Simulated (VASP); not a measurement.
**Geometry relaxation of WC6O6 (part 2 of 3)**

WC6O6 (13 atoms in the cell); Kohn-Sham DFT of a periodic cell, r2SCAN, VASP PAW PBE potentials, recommended, no spin polarisation (VASP 6.6.1); cutoff 520 eV, 1×1×1 k-mesh, Gaussian smearing of 0.01 eV. 

Geometry of the input (Å; fractional positions):
```
15.0000  0.0000  0.0000
0.0000  15.3000  0.0000
0.0000  0.0000  15.6000
W  0.5000  0.5000  0.5000
C  0.6373  0.5000  0.5000
C  0.3627  0.5000  0.5000
C  0.5000  0.6346  0.5000
C  0.5000  0.3654  0.5000
C  0.5000  0.5000  0.6321
C  0.5000  0.5000  0.3679
O  0.7140  0.5000  0.5000
O  0.2860  0.5000  0.5000
O  0.5000  0.7098  0.5000
O  0.5000  0.2902  0.5000
O  0.5000  0.5000  0.7058
O  0.5000  0.5000  0.2942
```

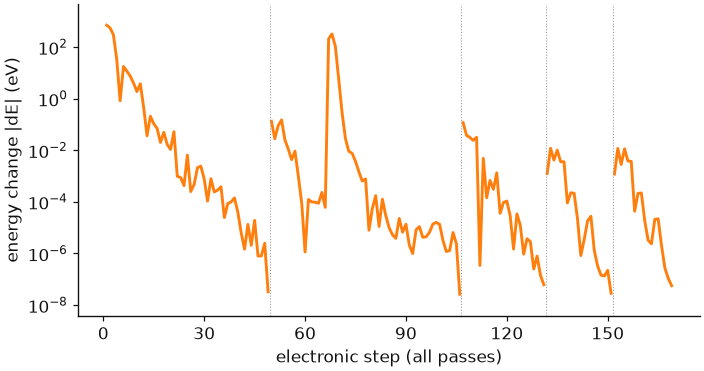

Figure 1. Convergence of the self-consistent field: energy change |dE| against the electronic step. Each stretch between dotted lines is the SCF of one geometry step of a relaxation. The 5 ionic steps take 18 to 57 electronic steps each. The density is held fixed in the first few steps, and dE rises again when its update begins.

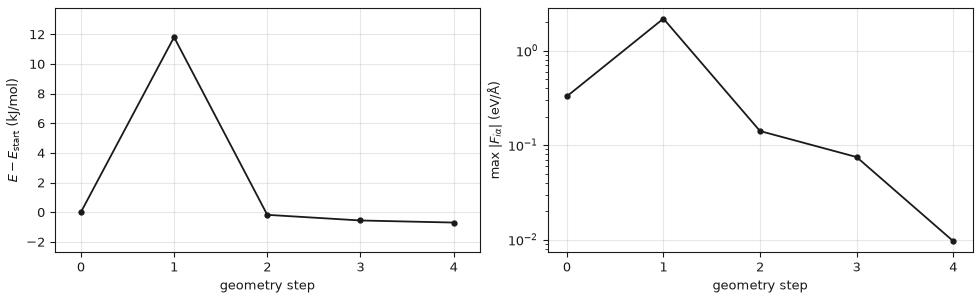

Figure 2. Progress of the relaxation, step by step (steps are counted from 0). After 4 geometry steps the energy has fallen by 0.70 kJ/mol. The largest force component goes from 0.33 to 0.0097 eV/Å. The largest moves after the best rigid fit, 0.010 Å, are those of C2, C3, C4, C5, C6 and C7. Largest moves by element: C 0.010 Å, O 0.009 Å. W stays in place. Among the contacts that change: W1–C2 2.060 → 2.050 Å. (Atoms are counted from 1 in the order of the input.)

Parts of OUTCAR:
```
SYSTEM = WC6O6
   PREC = Accurate
   ENCUT = 520
   EDIFF = 1E-7
   ISMEAR = 0
   LREAL = .False.
   LASPH = .True.
   NELM = 80
   ISIF = 2
   METAGGA = R2SCAN
   IBRION = 2
   NSW = 60
   EDIFFG = -0.02

 ion  position               nearest neighbor table
   1  0.500  0.500  0.500-   2 2.06   3 2.06   4 2.06   5 2.06   6 2.06   7 2.06
   2  0.637  0.500  0.500-   8 1.15   1 2.06
   3  0.363  0.500  0.500-   9 1.15   1 2.06
   4  0.500  0.635  0.500-  10 1.15   1 2.06
   5  0.500  0.365  0.500-  11 1.15   1 2.06
   6  0.500  0.500  0.632-  12 1.15   1 2.06
   7  0.500  0.500  0.368-  13 1.15   1 2.06
   8  0.714  0.500  0.500-   2 1.15
   9  0.286  0.500  0.500-   3 1.15
  10  0.500  0.710  0.500-   4 1.15
  11  0.500  0.290  0.500-   5 1.15
  12  0.500  0.500  0.706-   6 1.15
  13  0.500  0.500  0.294-   7 1.15

  LATTYP: Found a simple orthorhombic cell.
 ALAT       =    15.0000000000
 B/A-ratio  =     1.0200000000
 C/A-ratio  =     1.0400000000

  Lattice vectors:

 A1 = (  15.0000000000,   0.0000000000,   0.0000000000)
 A2 = (   0.0000000000,  15.3000000000,   0.0000000000)
 A3 = (   0.0000000000,   0.0000000000,  15.6000000000)

Analysis of symmetry for initial positions (statically):
=====================================================================
 Subroutine PRICEL returns:
 Original cell was already a primitive cell.

 Routine SETGRP: Setting up the symmetry group for a
 simple orthorhombic supercell.

 Subroutine GETGRP returns: Found  8 space group operations
 (whereof  8 operations were pure point group operations)
 out of a pool of  8 trial point group operations.

The static configuration has the point symmetry D_2h.

Analysis of symmetry for dynamics (positions and initial velocities):
=====================================================================
 Subroutine PRICEL returns:
 Original cell was already a primitive cell.

 Routine SETGRP: Setting up the symmetry group for a
 simple orthorhombic supercell.

 Subroutine GETGRP returns: Found  8 space group operations
 (whereof  8 operations were pure point group operations)
 out of a pool of  8 trial point group operations.

The dynamic configuration has the point symmetry D_2h.

 Subroutine INISYM returns: Found  8 space group operations
 (whereof  8 operations are pure point group operations),
 and found     1 'primitive' translations

----------------------------------------------------------------------------------------

                                     Primitive cell

  volume of cell :    3580.2000

  direct lattice vectors                    reciprocal lattice vectors
    15.000000000  0.000000000  0.000000000     0.066666667  0.000000000  0.000000000
     0.000000000 15.300000000  0.000000000     0.000000000  0.065359477  0.000000000
     0.000000000  0.000000000 15.600000000     0.000000000  0.000000000  0.064102564

  length of vectors
    15.000000000 15.300000000 15.600000000     0.066666667  0.065359477  0.064102564

  position of ions in fractional coordinates (direct lattice)
     0.500000000  0.500000000  0.500000000
     0.637333330  0.500000000  0.500000000
     0.362666670  0.500000000  0.500000000
     0.500000000  0.634640520  0.500000000
     0.500000000  0.365359480  0.500000000
     0.500000000  0.500000000  0.632051280
     0.500000000  0.500000000  0.367948720
     0.714000000  0.500000000  0.500000000
     0.286000000  0.500000000  0.500000000
     0.500000000  0.709803920  0.500000000
     0.500000000  0.290196080  0.500000000
     0.500000000  0.500000000  0.705769230
     0.500000000  0.500000000  0.294230770

  ion indices of the primitive-cell ions
   primitive index   ion index
                 1           1
                 2           2
                 3           3
                 4           4
                 5           5
                 6           6
                 7           7
                 8           8
                 9           9
                10          10
                11          11
                12          12
                13          13

----------------------------------------------------------------------------------------

 KPOINTS: Automatic mesh

Automatic generation of k-mesh.
 Grid dimensions read from file:
 generate k-points for:    1    1    1

 Generating k-lattice:

  Cartesian coordinates                     Fractional coordinates (reciprocal lattice)
     0.066666667  0.000000000  0.000000000     1.000000000  0.000000000  0.000000000
     0.000000000  0.065359477  0.000000000     0.000000000  1.000000000  0.000000000
     0.000000000  0.000000000  0.064102564     0.000000000  0.000000000  1.000000000

  Length of vectors
     0.066666667  0.065359477  0.064102564

  Shift w.r.t. Gamma in fractional coordinates (k-lattice)
     0.000000000  0.000000000  0.000000000

 Subroutine IBZKPT returns following result:
 ===========================================

 Found      1 irreducible k-points:

 Following reciprocal coordinates:
            Coordinates               Weight
  0.000000  0.000000  0.000000      1.000000
   k-points           NKPTS =      1   k-points in BZ     NKDIM =      1   number of bands    NBANDS=     44
   number of dos      NEDOS =    301   number of ions     NIONS =     13
   total plane-waves  NPLWV = ******
   dimension x,y,z NGX =   112 NGY =  120 NGZ =  120
   dimension x,y,z NGXF=   224 NGYF=  240 NGZF=  240
   ions per type =               1   6   6
   NGX,Y,Z   is equivalent  to a cutoff of  12.41, 13.04, 12.79 a.u.
   NGXF,Y,Z  is equivalent  to a cutoff of  24.83, 26.08, 25.58 a.u.
 SYSTEM =  WC6O6
   PREC   = accura    normal or accurate (medium, high low for compatibility)
   ISTART =      0    job   : 0-new  1-cont  2-samecut
   ICHARG =      2    charge: 1-file 2-atom 10-const
   ISPIN  =      1    spin polarized calculation?
   LNONCOLLINEAR =      F non collinear calculations
   LSORBIT =      F    spin-orbit coupling
   LASPH  =      T    aspherical Exc in radial PAW
   ENCUT  =  520.0 eV  38.22 Ry    6.18 a.u.  27.89 28.45 29.01*2*pi/ulx,y,z
   NELM   =     80;   NELMIN=  2; NELMDL= -5     # of ELM steps
   EDIFF  = 0.1E-06   stopping-criterion for ELM
   LREAL  =      F    real-space projection
   EDIFFG = -.2E-01   stopping-criterion for IOM
   NSW    =     60    number of steps for IOM
   IBRION =      2    ionic relax: 0-MD 1-quasi-New 2-CG
   NFREE  =      1    steps in history (QN), initial steepest desc. (CG)
   ISIF   =      2    stress and relaxation
   ISYM   =      2    0-nonsym 1-usesym 2-fastsym
   POTIM  = 0.5000    time-step for ionic-motion
   TEBEG  =    0.0;   TEEND  =   0.0 temperature during run
   PSTRESS=    0.0 pullay stress
   NELECT =      74.0000    total number of electrons
   NUPDOWN=      -1.0000    fix difference up-down
   EMIN   =  10.00;   EMAX   =-10.00  energy-range for DOS
   EFERMI =   0.00;   METHOD = LEGACY
   ISMEAR =     0;   SIGMA  =   0.01  broadening in eV -4-tet -1-fermi 0-gaus
   EFERMI_NEDOS =   21; number of points for ismear=-14 and -15
   IALGO  =     38    algorithm
   IMIX   =      4    mixing-type and parameters
     AMIX     =   0.40;   BMIX     =  1.00
     AMIX_MAG =   1.60;   BMIX_MAG =  1.00
  volume/ion in A,a.u.               =     275.40      1858.49
  Fermi-wavevector in a.u.,A,eV,Ry     =   0.449279  0.849015  2.746360  0.201852
  Thomas-Fermi vector in A             =   1.429263
   LORBIT       =      0    0 simple, 1 ext, 2 COOP (PROOUT), +10 PAW based schemes
   METAGGA = R2SCAN    functional components
   LHFCALC =     F    Hartree Fock is set to
   AEXX    =    0.0000 exact exchange contribution
   IVDW    =     0    specifies the selected vdW correction
   LEPSILON=     F    determine dielectric tensor
   LRPA    =     F    only Hartree local field effects (RPA)
 conjugate gradient relaxation of ions
 non-spin polarized calculation
 Gauss-broadening in eV      SIGMA  =   0.01
  energy-cutoff  :      520.00
  volume of cell :     3580.20
 maximum number of plane-waves:     48187
 NGX is ok and might be reduce to   112
   NGX = 55   NGY = 57   NGZ = 59

--------------------------------------- Ionic step        1  -------------------------------------------

 number of electron      73.9999990 magnetization

 Free energy of the ion-electron system (eV)
  ---------------------------------------------------
  ext. energy  EPLUGINS =         0.00000000
  ---------------------------------------------------
  free energy    TOTEN  =      -155.36107337 eV

  energy without entropy =     -155.36107337  energy(sigma->0) =     -155.36107337

------------------------ aborting loop because EDIFF is reached ----------------------------------------

  FORCE on cell =-STRESS in cart. coord.  units (eV):
  Direction    XX          YY          ZZ          XY          YZ          ZX
  --------------------------------------------------------------------------------------
  -------------------------------------------------------------------------------------
  Total       -0.8956351     -0.8874663     -0.8910259      0.0000000      0.0000000      0.0000000
  in kB       -0.4008062     -0.3971506     -0.3987435      0.0000000      0.0000000      0.0000000
  external PRESSURE =      -0.3989001 kB  Pullay stress =       0.0000000 kB

 VOLUME and BASIS-vectors are now :
 -----------------------------------------------------------------------------
  energy-cutoff  :      520.00
  volume of cell :     3580.20
      direct lattice vectors                 reciprocal lattice vectors
    15.000000000  0.000000000  0.000000000     0.066666667  0.000000000  0.000000000
     0.000000000 15.300000000  0.000000000     0.000000000  0.065359477  0.000000000
     0.000000000  0.000000000 15.600000000     0.000000000  0.000000000  0.064102564

 POSITION                                       TOTAL-FORCE (eV/Angst)
 -----------------------------------------------------------------------------------
      7.50000      7.65000      7.80000        -0.000000     -0.000000      0.000000
      9.56000      7.65000      7.80000        -0.326478      0.000000      0.000000
      5.44000      7.65000      7.80000         0.326478     -0.000000      0.000000
      7.50000      9.71000      7.80000        -0.000000     -0.328443      0.000000
      7.50000      5.59000      7.80000        -0.000000      0.328443      0.000000
      7.50000      7.65000      9.86000        -0.000000     -0.000000     -0.326803
      7.50000      7.65000      5.74000        -0.000000     -0.000000      0.326803
     10.71000      7.65000      7.80000         0.112698     -0.000000      0.000000
      4.29000      7.65000      7.80000        -0.112698     -0.000000      0.000000
      7.50000     10.86000      7.80000        -0.000000      0.107837      0.000000
      7.50000      4.44000      7.80000        -0.000000     -0.107837      0.000000
      7.50000      7.65000     11.01000        -0.000000     -0.000000      0.109658
      7.50000      7.65000      4.59000        -0.000000      0.000000     -0.109658
 -----------------------------------------------------------------------------------
    total drift:                                0.000000      0.000000     -0.000000

  FREE ENERGIE OF THE ION-ELECTRON SYSTEM (eV)
  ---------------------------------------------------
  free  energy   TOTEN  =      -155.3610733698 eV

  energy  without entropy=     -155.3610733698  energy(sigma->0) =     -155.36107337

--------------------------------------- Ionic step        2  -------------------------------------------

 number of electron      73.9999988 magnetization

------------------------ aborting loop because EDIFF is reached ----------------------------------------

  FORCE on cell =-STRESS in cart. coord.  units (eV):
  Direction    XX          YY          ZZ          XY          YZ          ZX
  --------------------------------------------------------------------------------------
  -------------------------------------------------------------------------------------
  Total       -4.8170370     -4.7671560     -4.7686935      0.0000000      0.0000000      0.0000000
  in kB       -2.1556750     -2.1333527     -2.1340407      0.0000000      0.0000000      0.0000000
  external PRESSURE =      -2.1410228 kB  Pullay stress =       0.0000000 kB

 VOLUME and BASIS-vectors are now :
 -----------------------------------------------------------------------------
  energy-cutoff  :      520.00
  volume of cell :     3580.20
      direct lattice vectors                 reciprocal lattice vectors
    15.000000000  0.000000000  0.000000000     0.066666667  0.000000000  0.000000000
     0.000000000 15.300000000  0.000000000     0.000000000  0.065359477  0.000000000
     0.000000000  0.000000000 15.600000000     0.000000000  0.000000000  0.064102564

 POSITION                                       TOTAL-FORCE (eV/Angst)
 -----------------------------------------------------------------------------------
      7.50000      7.65000      7.80000        -0.000000      0.000000      0.000000
      9.54425      7.65000      7.80000         2.182618      0.000000      0.000000
      5.45575      7.65000      7.80000        -2.182618      0.000000      0.000000
      7.50000      9.69416      7.80000        -0.000000      2.170976      0.000000
      7.50000      5.60584      7.80000        -0.000000     -2.170976     -0.000000
      7.50000      7.65000      9.84423        -0.000000      0.000000      2.174601
      7.50000      7.65000      5.75577        -0.000000      0.000000     -2.174601
     10.71544      7.65000      7.80000        -2.096700      0.000000      0.000000
      4.28456      7.65000      7.80000         2.096700     -0.000000      0.000000
      7.50000     10.86520      7.80000        -0.000000     -2.086417      0.000000
      7.50000      4.43480      7.80000        -0.000000      2.086417      0.000000
      7.50000      7.65000     11.01529        -0.000000      0.000000     -2.086469
      7.50000      7.65000      4.58471        -0.000000      0.000000      2.086469
 -----------------------------------------------------------------------------------
    total drift:                                0.000000      0.000000     -0.000000

  FREE ENERGIE OF THE ION-ELECTRON SYSTEM (eV)
  ---------------------------------------------------
  free  energy   TOTEN  =      -155.2386617402 eV

  energy  without entropy=     -155.2386617402  energy(sigma->0) =     -155.23866174

--------------------------------------- Ionic step        3  -------------------------------------------

 number of electron      73.9999989 magnetization

------------------------ aborting loop because EDIFF is reached ----------------------------------------
```

Timing: the r2SCAN relaxation behind this (13 atoms in its input) took 35 min of wall time on 4 MPI ranks of Intel Xeon 6975P-C (Granite Rapids). Launch command: `mpirun -np 4 vasp_gam > vasp.out`. The host was shared with other jobs.
